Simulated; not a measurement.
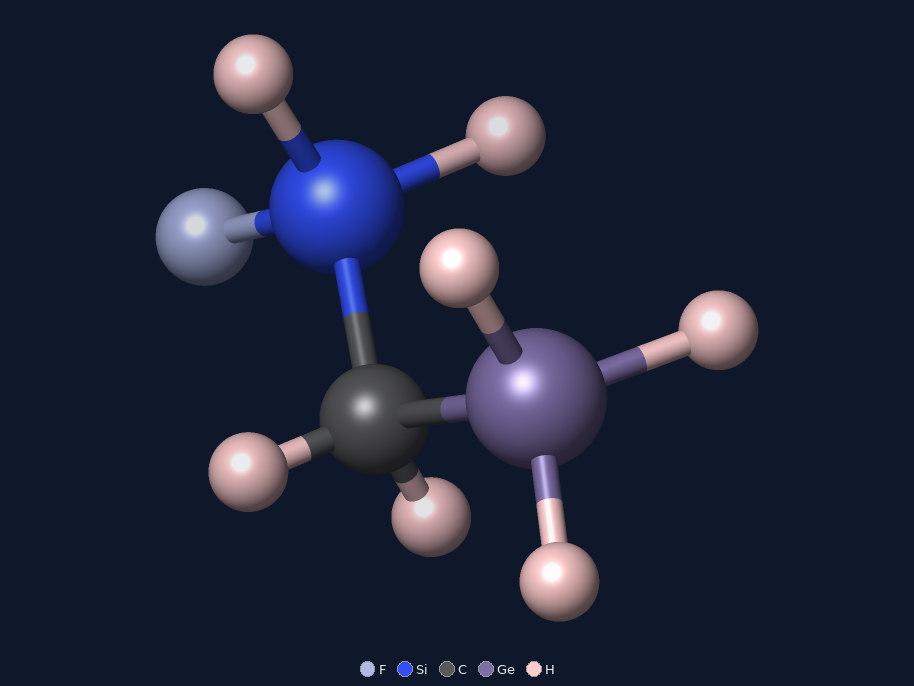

Ball-and-stick drawing of a structure.

Computed geometry: PBE0-D4/def2-TZVP optimisation.

Describe the molecule.

It has 11 atoms: 1 carbon, 7 hydrogen, 1 fluorine, 1 germanium and 1 silicon (CH₇FGeSi). Its SMILES string is `F[SiH2][CH2][GeH3]`. Among its groups: Si–H bond. This geometry has Cs symmetry. Coordination: 1 Si tetrahedral; 1 C tetrahedral; 1 Ge tetrahedral.

The parts below concern this one geometry. Atoms keep their numbers from picture to picture.

**Geometry**

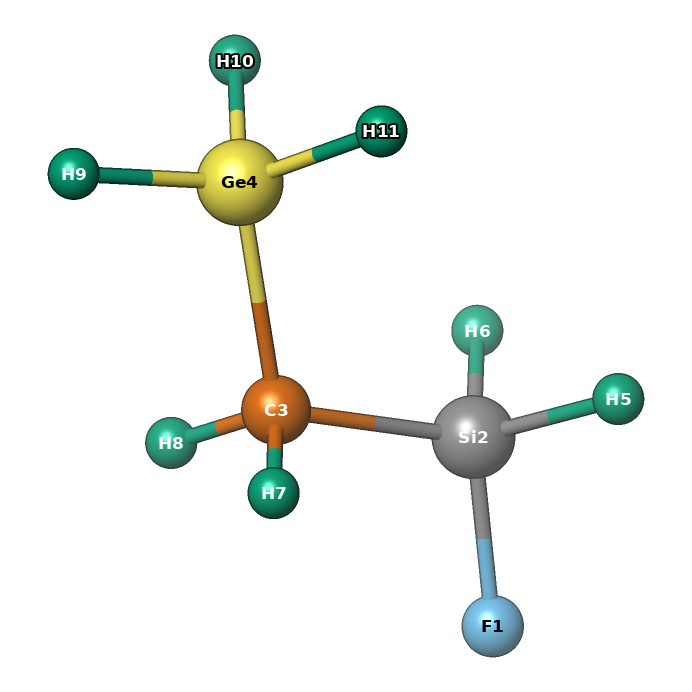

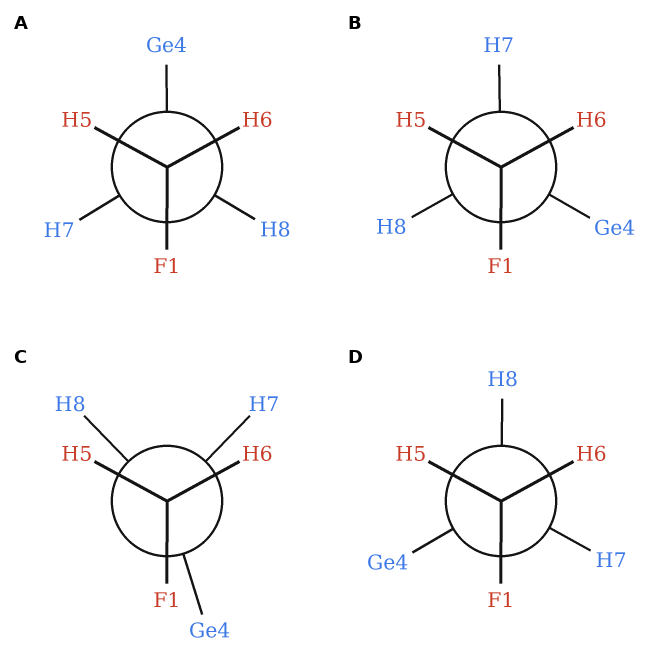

Atoms fade into the background with distance from the viewer. Bonds that would overlap in a projection are set slightly apart.

Question: Which Newman projection shows the view along Si2–C3, with Si2 in front?

Answer: A. The torsion angle F1–Si2–C3–Ge4 is 180°, antiperiplanar (anti).

**Vibrations**

Harmonic vibrations computed with RKS PBE0-D4/def2-TZVP at a stationary point of the same level.

Question: How many vibrational modes are there, and where do they lie?

Answer: 27 modes: 36, 83, 119, 225, 457, 513, 527, 638, 727, 760, 812, 843, 864, 885, 890, 913, 965, 1019, 1065, 1395, 2154, 2157, 2158, 2233, 2236, 3066, 3126 cm⁻¹.

**Charges**

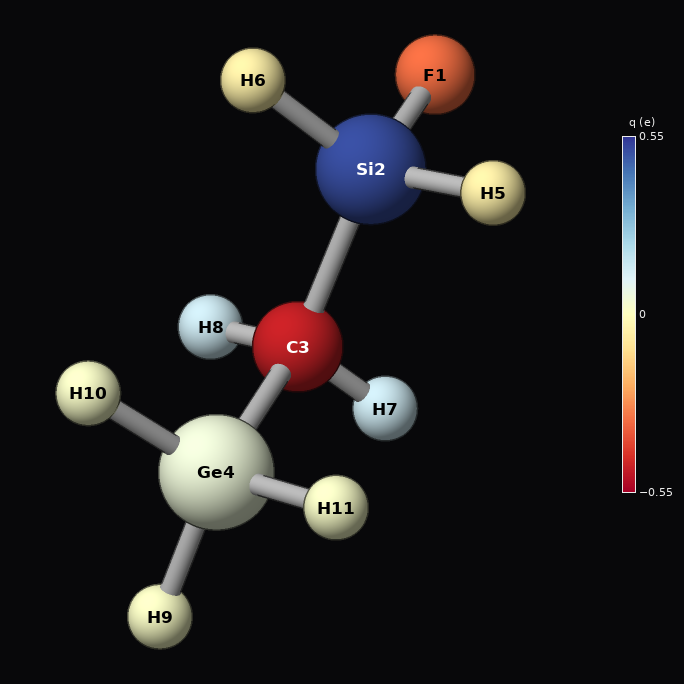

Atoms are coloured by their Mulliken charges. Properties computed with RKS ωB97M-V/def2-TZVPP.

Question: Which atom carries the highest charge (most positive or least negative)?

Answer: Si2 (0.50 e).

Question: And the lowest?

Answer: C3 (−0.47 e).

Give the Mulliken charges atom by atom.

| atom | value (e) |
| --- | --- |
| F1 | −0.32 |
| Si2 | 0.50 |
| C3 | −0.47 |
| Ge4 | 0.05 |
| H5 | −0.05 |
| H6 | −0.05 |
| H7 | 0.14 |
| H8 | 0.14 |
| H9 | 0.02 |
| H10 | 0.02 |
| H11 | 0.02 |

**Dipole moment**

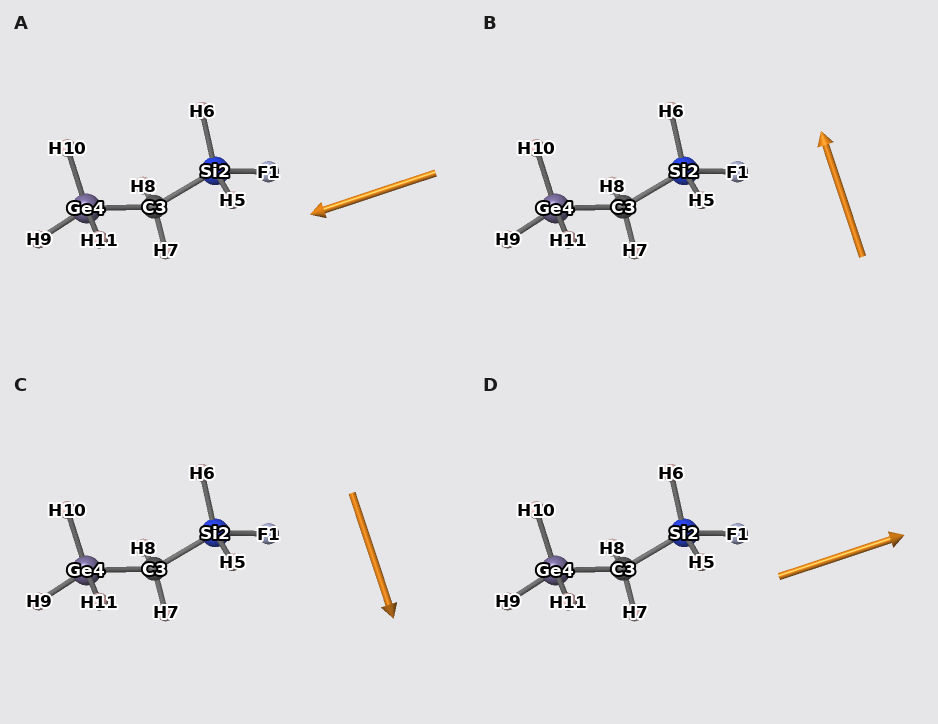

The same molecule four times, each with an arrow. Level of theory: RKS PBE0-D4/def2-TZVP.

Question: Which arrow points along the dipole moment, from the negative to the positive end?

Answer: A. The dipole moment is 1.44 D; it points from the side of F1 to the side of H9 (the outermost atoms at the two ends).

Mulliken values depend strongly on the basis set and can even reverse the polarity of a bond.

Wall times with 11 atoms in the input: wB97M-V/def2-TZVPP single point, 10 s; PBE0-D4/def2-TZVP relaxation, 17 s; PBE0-D4/def2-TZVP vibrational analysis, 2.2 min. They ran on 4 threads (processor not recorded). Each time covers all that its run computed. The program was a development build.
